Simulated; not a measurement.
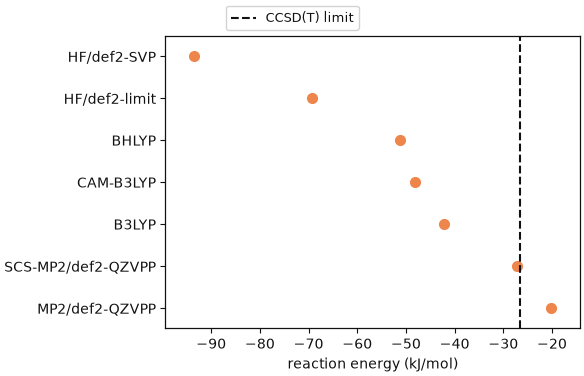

Electronic reaction energy of C₂BrF₅ (FC(F)(F)C(F)(F)Br) + HF (F) → C₂F₆ (FC(F)(F)C(F)(F)F) + HBr (Br) (SMILES in brackets) at several levels (functionals in def2-TZVPP unless a basis is named), isolated molecules at PBE0-D4 triple-zeta geometries, minima by their frequencies, no zero-point or thermal terms. The line is frozen-core CCSD(T) at the basis limit (MP2 extrapolated from triple and quadruple zeta, plus CCSD(T) less MP2 in a smaller set). The distance of HF/def2-SVP, SCS-MP2/def2-QZVPP and MP2/def2-QZVPP to the limit includes basis error. The limit lies 8.7 kJ/mol from CCSD(T)/def2-TZVPP, so the line itself is uncertain by a part of that.

### Which level comes closest to the line (CCSD(T) limit), and which misses most?

Closest SCS-MP2/def2-QZVPP (−27.2 kJ/mol), against −26.5 kJ/mol; farthest HF/def2-SVP (−93.5 kJ/mol).

### Give the values.

```csv
level,kJ/mol,less CCSD(T) limit
HF/def2-SVP,−93.5,−67.0
HF/def2-limit,−69.3,−42.8
BHLYP,−51.3,−24.7
CAM-B3LYP,−48.1,−21.6
B3LYP,−42.3,−15.7
SCS-MP2/def2-QZVPP,−27.2,−0.7
MP2/def2-QZVPP,−20.1,6.4
CCSD(T) limit,−26.5,0.0
```

Note: no scalar relativity up to krypton; outer-core shells are correlated without core-valence functions, which makes the correlated values less sure.
